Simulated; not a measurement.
**Run report: Zn, single-point calculation**

- system: Zn (P6/mmm, 1 atom in the cell)
- method: DFT, PBE, plane waves, PAW, no spin polarisation

Figures and captions count atoms from 1; the log counts them from 0 in places.

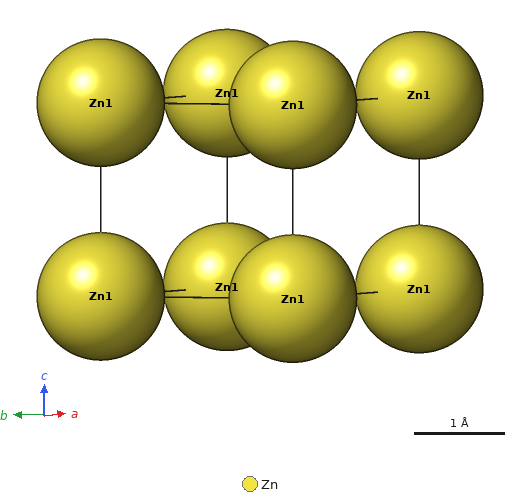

Figure 1. The input geometry (spheres-only view of the cell of the calculation, seen at an oblique angle; atoms are numbered from 1 in the order of the input).

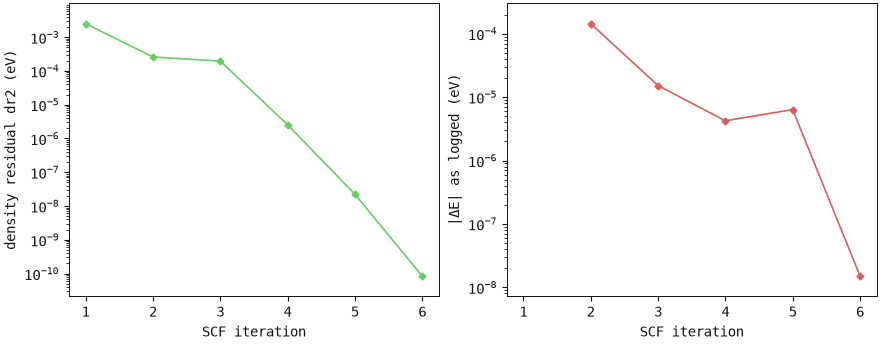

Figure 2. Convergence of the self-consistent field: density residual dr2 and size of the energy change against the SCF iteration. The residual falls at every step.

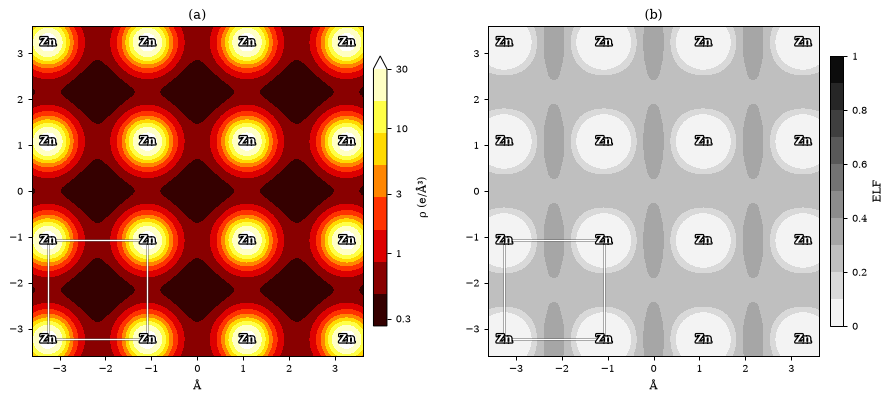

Figure 3. (a) valence electron density; (b) ELF on the (100) plane of the conventional cell. Zn–Zn (2.16 Å): the density is about 0.53 e/Å³ at the midpoint; the ELF is about 0.25 at the midpoint. Away from the nuclei the density in this plane falls to 0.26 e/Å³ at its lowest. Core electrons are frozen (PAW), so the fields are smoothed inside the atomic spheres.

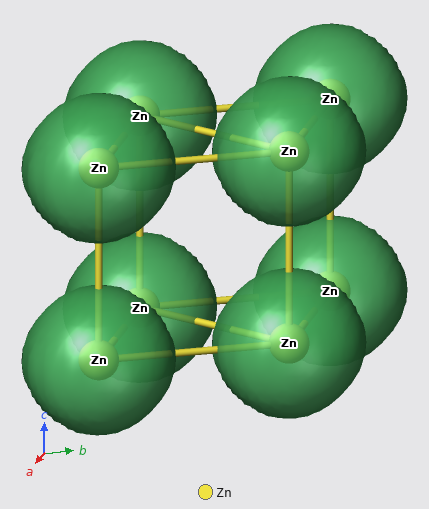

Figure 4. Isosurface of the valence electron density at 0.8 e/Å³ (green), seen slightly off an axis. Sticks mark near contacts. The outline is the cell set on symmetry axes. At this value the density breaks into separate islands; it holds about 75 % of the electrons treated as valence. It is pinched off along the Zn–Zn (2.16 Å) contacts. On the grid the lowest density along these lines, outside the cores, is 0.53 e/Å³ (Zn–Zn, 2.16 Å).

The input that produced these results follows, with the program's output.

### The input
```yaml
crystal:
  lattice:
    - [2.1707120238, 0.0, 0.0]
    - [-1.0853560119, 1.8798917569, 0.0]
    - [0.0, 0.0, 2.1581380544]
  atoms:
    - { symbol: Zn, position: [0.0, 0.0, 0.0] }
kpoints:
  mp_grid: { grid: [16, 16, 15] }
scf:
  occupations: { method: gaussian, width: 0.005 }
  algorithm: density_mixing
hamiltonian:
  xc: pbe
  pseudopotentials: { kind: paw }
output:
  forces: true
  stress: true
  eigenvalues: true
  write_density: true
  write_potential: true
  elf: true
  volumetric_format: npy
basis:
  ecutwfc: 600
```

Launch command:
```bash
dft run input.yaml --threads 1 --pin off --max-ram 2048MiB --backend cpu --events-out ev --progress --plain --runs-dir out
```

### What the program printed
```
Engine: dft, aarch64-unknown-linux-gnu
Pseudopotentials: kind: paw
Pseudopotential: Zn, paw, valence charge 12, recommended cutoff 420 eV (normal), Zn.paw
Functional definition: PBE
  parameter kappa = 0.804
  parameter beta = 0.06672455060314922
  exchange = pbe_x(kappa = kappa, mu = beta*pi^2/3)
  correlation = pbe_c(beta = beta)
Crystal: 1 atoms, lattice volume = 8.807 Å³
Basis set: ecut = 600 eV, 315 PW (Γ), exchange–correlation on 36×36×36 points (8 copies of the dense FFT grid, shifted against one another)
Bands: 10, of which v1, the nominal top of the filled ones, is band 6 counted from 1 (5 counted from 0)
Symmetry: 24 space group operations
Space group: P6/mmm (ITA 191), of the structure as read, at distance tolerance 2.1e-5 Å
k-points: 240 of 3840
Non-local potential: Zn, projectors of the file, l = 0: 2, l = 1: 2, l = 2: 3, l = 3: 1
PAW form: soft (Blöchl's): semilocal exchange-correlation on the pseudo side does not see the compensation charge
PAW one-centre angular grid: Zn, 590 points (default); XC on 64 Gauss nodes
Initial density: superposition of atomic densities (neutral atoms: chi_scale 0, normalization atom), corrected by the library's trained network
Initial wavefunctions: pseudopotential atomic-orbital guess
Functional: x = pbe(κ = 0.804, μ = 0.2195149727645171), c = pbe(β = 0.06672455060314922)
SCF iter   1: F=—  HF=-3316.411327 eV  |F-HF|=—  |Δ(HF+E_count)|=         —  Δρ=7.53e-3  dr2=2.51e-3  ethr=1.77e-3  ⟨swp⟩=5.3  Hψ=18602  notcnv=0
preconditioner: auto → none  [insulator: Δε(μ)=0.056 eV  Ē_g=24.001 eV  σ=0.005 eV  W_gap=0.58  n_scr=0 (ndim 8)  ℏωp=43.3 eV  f_vac=0.000  D(μ)=0.69/eV (n_scr^D=8)  ε∞_Penn≈4.3]
SCF iter   2: F=—  HF=-3316.411183 eV  |F-HF|=—  |Δ(HF+E_count)|=   1.44e-4  Δρ=2.50e-3  dr2=2.59e-4  ethr=2.09e-5  ⟨swp⟩=2.9  Hψ=6952  notcnv=0  defer=20
SCF iter   3: F=—  HF=-3316.411168 eV  |F-HF|=—  |Δ(HF+E_count)|=   1.52e-5  Δρ=2.23e-3  dr2=1.96e-4  ethr=2.16e-6  ⟨swp⟩=3.0  Hψ=5595  notcnv=0  defer=20
SCF iter   4: F=—  HF=-3316.411163 eV  |F-HF|=—  |Δ(HF+E_count)|=   4.23e-6  Δρ=2.29e-4  dr2=2.55e-6  ethr=1.64e-6  ⟨swp⟩=2.4  Hψ=4619  notcnv=0  defer=20
SCF iter   5: F=—  HF=-3316.411157 eV  |F-HF|=—  |Δ(HF+E_count)|=   6.35e-6  Δρ=2.26e-5  dr2=2.23e-8  ethr=2.12e-8  ⟨swp⟩=2.4  Hψ=3412  notcnv=0  defer=20
SCF iter   6: F=-3316.411157 eV  HF=-3316.411157 eV  |F-HF|=2.86e-11  |Δ(HF+E_count)|=   1.50e-8  Δρ=1.56e-6  dr2=8.37e-11  ethr=1.86e-10  ⟨swp⟩=6.2  Hψ=14190  notcnv=0
SCF 1 converged in 6 iterations: F = -3316.411157 eV  dr2 = 8.37e-11
  greatest PAW one-centre occupation: 0.986 electrons in one spin orbital (limit 2), on the Zn atom at site 0 (counted from 0), in its partial waves of l = 2
SCF converged after 6 iterations
Free energy (F): -3316.411157 eV
Harris-Foulkes:  -3316.411157 eV  (|F-HF|=2.86e-11)
Internal energy: -3316.411148 eV  (E = F + TS)
E sigma→0 (E₀):  -3316.411153 eV
Entropy (-TS):   -0.000009 eV (-0.009 meV/atom)
Fermi energy:    22.438208 eV
--- Per-component energies (eV) ---
  E_band       = 152.519784
  E_kinetic    = 140.707974
  E_local      = -1183.298231  (includes V_loc(G=0)·N_el)
  E_nonlocal   = 609.112764
  E_hartree    = 514.289717
  E_xc         = -143.676075
  E_vxc        = -60.481456  (∫ρ·V_xc dr)
  E_paw        = -1819.566389  (= ΣΔE_a)
  E_vpaw       = -382.100682  (= ΣTr[D̂ρ^β])
  E_aug_tail   = 0.000020  (compensation charges beyond the density's cutoff)
  E_ewald      = -1433.980927
  E_smearing   = -0.000009  (= −TS)
  E_closure    = 0.000000  (closes the sum)
  Σ components = -3316.411157   (vs F -3316.411157, Δ=0.00e0)
--- Forces (eV/Å), atoms counted from 1 ---
  atom   1  Zn    -0.00000000    -0.00000000     0.00000000
  max |Σ_I F_I| component: 8.22e-33 eV/Å
--- Stress (GPa, compression-positive) ---
      187.422686      -0.000000      -0.000000
       -0.000000     187.422686      -0.000000
       -0.000000      -0.000000     185.879684
  P = ⅓ Tr σ = 186.9084 GPa (1869.084 kbar)
--- Band table (eV; the first three rows and the last of 240) ---
  k-point 0: bands = ["6.1871", "10.0906", "11.8757", "11.8757", "13.7174", "13.7174", "37.7525", "43.2358", "45.0858", "49.0943"]
  k-point 1: bands = ["6.3327", "10.1538", "11.8850", "11.8850", "13.6793", "13.6793", "35.8228", "45.2159", "45.2764", "49.3162"]
  k-point 2: bands = ["6.7566", "10.3455", "11.9116", "11.9116", "13.5726", "13.5726", "32.6047", "45.6034", "48.7255", "49.9720"]
  k-point 239: bands = ["10.6610", "11.0790", "11.9122", "12.3537", "14.0974", "27.1019", "27.9475", "29.9878", "32.5164", "33.3776"]
```

### File rho_z.tsv
```
# z_ang	rho[e/angstrom^3]
# format = dft-planar-average/11
# lattice	2.170712024	0.000000000	0.000000000
# lattice	-1.085356012	1.879891757	0.000000000
# lattice	0.000000000	0.000000000	2.158138054
# sites	1
# site	30	0.000000000	0.000000000	0.000000000
0.000000	3.930653e0
0.119897	3.466905e0
0.239793	2.445931e0
0.359690	1.505599e0
0.479586	9.228144e-1
0.599483	6.227598e-1
0.719379	4.662794e-1
0.839276	3.777179e-1
0.959172	3.313285e-1
1.079069	3.173966e-1
1.198966	3.313285e-1
1.318862	3.777179e-1
1.438759	4.662794e-1
1.558655	6.227598e-1
1.678552	9.228144e-1
1.798448	1.505599e0
1.918345	2.445931e0
2.038241	3.466905e0
```

### File v_z.tsv
```
# z_ang	v_es[eV]	v_tot[eV]
# format = dft-planar-average/11
# xc	pbe
# density_cutoff_ev	2400
# datasets	Zn=:simpson_from_first_knot:soft
# lattice	2.170712024	0.000000000	0.000000000
# lattice	-1.085356012	1.879891757	0.000000000
# lattice	0.000000000	0.000000000	2.158138054
# sites	1
# site	30	0.000000000	0.000000000	0.000000000
0.000000	-2.536826e0	-2.062088e1
0.119897	-1.941593e0	-1.979499e1
0.239793	-2.204244e-1	-1.739202e1
0.359690	2.427537e0	-1.364391e1
0.479586	5.688298e0	-8.974757e0
0.599483	9.260715e0	-3.920923e0
0.719379	1.284558e1	8.582428e-1
0.839276	1.594319e1	4.618017e0
0.959172	1.784580e1	6.737606e0
1.079069	1.839263e1	7.311554e0
1.198966	1.784580e1	6.737606e0
1.318862	1.594319e1	4.618017e0
1.438759	1.284558e1	8.582428e-1
1.558655	9.260715e0	-3.920923e0
1.678552	5.688298e0	-8.974757e0
1.798448	2.427537e0	-1.364391e1
1.918345	-2.204244e-1	-1.739202e1
2.038241	-1.941593e0	-1.979499e1
```

### Key numbers

- outcome: converged
- space group (tolerance 0.01 Å): P6/mmm (191)
- electrons treated: 12
- free energy: −3316.4112 eV
- Fermi energy: 22.438 eV
- pressure: 186.91 GPa
- largest force (length of the vector): under 0.001 eV/Å
- hardware: 1 thread of Arm Neoverse V2, 112 GiB of memory available, shared host
- wall time: 2.7 s
- peak memory: 0.31 GiB

### Remarks

Settings chosen away from the usual ones: scf.occupations.method = "gaussian", scf.occupations.width = 0.005, scf.algorithm = "density_mixing". The cell is under a pressure of 187 GPa at this level, so it is not at its equilibrium volume.
